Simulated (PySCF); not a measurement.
**NMR shielding calculation, with input and output: C2H3NO2Se**

C2H3NO2Se, computed with GIAO PBE0/pcSseg-1 NMR shielding, non-relativistic, gas phase (PySCF 2.14.0).

The geometry comes from this level: PBE0-D3(BJ)/def2-SVP, rigid scan. Figures and captions count atoms from 1; the log counts them from 0 in places.

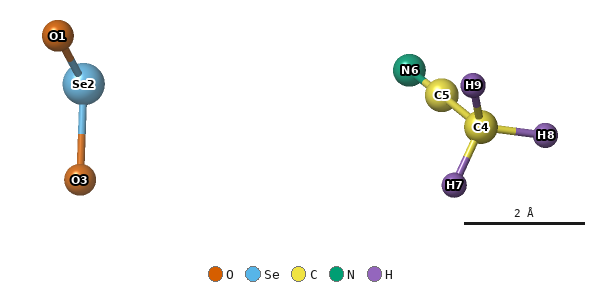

Figure 1. The structure (ball-and-stick view, seen at a tilt; atoms are numbered from 1 in the order of the input). Bond lengths as drawn: C–C 1.45 Å, C–H 1.10 Å, C–N 1.16 Å and O–Se 1.60 Å.

Key numbers

```tsv
quantity	value
outcome	converged
total energy	−2683.790613 hartree
HOMO	−9.02 eV
LUMO	−3.91 eV
dipole moment	2.85 D
isotropic shielding, O	−640.3 ppm
isotropic shielding, Se	−456.9 ppm
isotropic shielding, C	63.6 to 183.2 ppm
isotropic shielding, N	−37.4 ppm
isotropic shielding, H	29.4 to 29.5 ppm
hardware	1 CPU thread, shared host
wall time	16 s
peak memory	0.89 GiB
```

Spin–orbit coupling is left out, which matters for the heavy atoms.

Input file
```
{"job": {"kind": "nmr", "xc": "PBE0", "basis": "pcSseg-1", "pop": false}, "charge": 0, "multiplicity": 1, "parts": [{"atoms": "0-2", "charge": 0, "multiplicity": 1}, {"atoms": "3-8", "charge": 0, "multiplicity": 1}]}
O     -0.776440    -0.483282     0.919015
Se    -0.061352     0.650074     0.036604
O      1.187916     0.117108    -0.817914
C      4.889640     1.063047     5.523144
C      3.921273     1.850276     4.785743
N      3.143858     2.461414     4.185808
H      5.426396     0.398142     4.830987
H      5.615510     1.718289     6.024861
H      4.377129     0.450197     6.278293
```

The first line tells a small driver script what to run in PySCF; the rest is the geometry in Å.

Run as:
```bash
OMP_NUM_THREADS=1 python <driver script> task.json out
```

Log
```
coarse grid: 40592 points
cycle   1  E = -2683.4432218611  dE = -4.059e-02  |g| = 1.469e+00  |ddm| = 3.207e+00
cycle   2  E = -2682.1728369830  dE =  1.270e+00  |g| = 2.881e+00  |ddm| = 2.774e+00
cycle   3  E = -2683.7814483989  dE = -1.609e+00  |g| = 1.956e-01  |ddm| = 2.061e+00
cycle   4  E = -2683.7880109234  dE = -6.563e-03  |g| = 1.126e-01  |ddm| = 2.022e-01
cycle   5  E = -2683.7898870368  dE = -1.876e-03  |g| = 5.674e-02  |ddm| = 8.041e-02
cycle   6  E = -2683.7905633524  dE = -6.763e-04  |g| = 9.868e-03  |ddm| = 3.765e-02
cycle   7  E = -2683.7905817916  dE = -1.844e-05  |g| = 1.798e-03  |ddm| = 8.012e-03
cycle   8  E = -2683.7905823481  dE = -5.564e-07  |g| = 9.772e-04  |ddm| = 1.724e-03
final grid: 85016 points
cycle   9  E = -2683.7906113055  dE =  1.648e-06  |g| = 3.040e-03  |ddm| = 2.349e-03
cycle  10  E = -2683.7905894909  dE =  2.181e-05  |g| = 1.082e-02  |ddm| = 8.129e-03
cycle  11  E = -2683.7906131367  dE = -2.365e-05  |g| = 4.464e-04  |ddm| = 6.416e-03
cycle  12  E = -2683.7906131748  dE = -3.806e-08  |g| = 1.299e-04  |ddm| = 2.999e-04
cycle  13  E = -2683.7906131780  dE = -3.202e-09  |g| = 8.606e-06  |ddm| = 8.450e-05
cycle  14  E = -2683.7906131780  dE = -1.137e-11  |g| = 7.519e-06  |ddm| = 9.873e-06
```

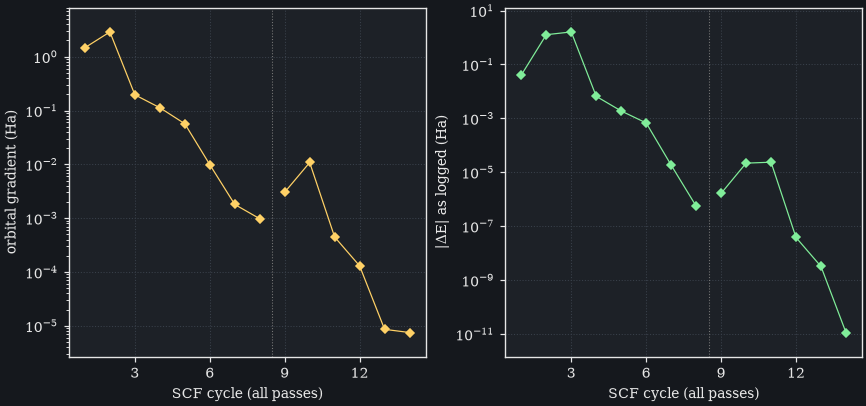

Figure 2. Convergence of the self-consistent field: orbital gradient and size of the energy change against the SCF cycle. The dotted line marks the change from a coarse to the final integration grid. The first 8 cycles use a coarse grid, the final grid takes over at cycle 9, and the field converges after 14 cycles in all.

```
converged SCF energy = -2683.7906131780

GIAO shielding tensors (ppm)
atom      isotropic    diamagn.    paramagn.     s11        s22        s33       span
  0 O     -640.314     404.078   -1044.393  -1373.038   -648.244    100.339   1473.377
  1 Se    -456.925    2993.597   -3450.522  -1303.423   -408.784    341.433   1644.856
  2 O     -640.283     403.993   -1044.275  -1373.048   -648.054    100.255   1473.303
  3 C      183.206     251.223     -68.017    175.874    176.294    197.449     21.575
  4 C       63.587     268.580    -204.994    -50.648    -50.344    291.751    342.399
  5 N      -37.410     343.777    -381.187   -211.824   -210.811    310.405    522.229
  6 H       29.443      32.792      -3.348     24.896     27.619     35.816     10.920
  7 H       29.520      18.158      11.361     25.011     27.341     36.207     11.196
  8 H       29.474      28.005       1.469     24.986     27.477     35.960     10.975
```

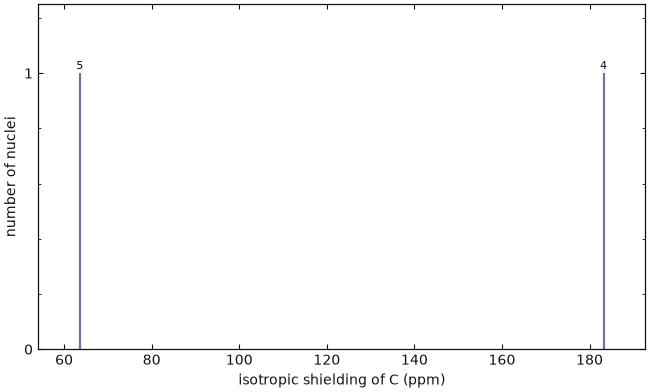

Figure 3. Isotropic shieldings of the carbon nuclei in this fixed geometry, labelled by atom number; shielding grows to the right, so chemical shift grows to the left. The least shielded is C5 (63.6 ppm), the most shielded C4 (183.2 ppm).

Hardware used: one thread of Intel Xeon Platinum 8259CL. The machine was shared with other jobs.
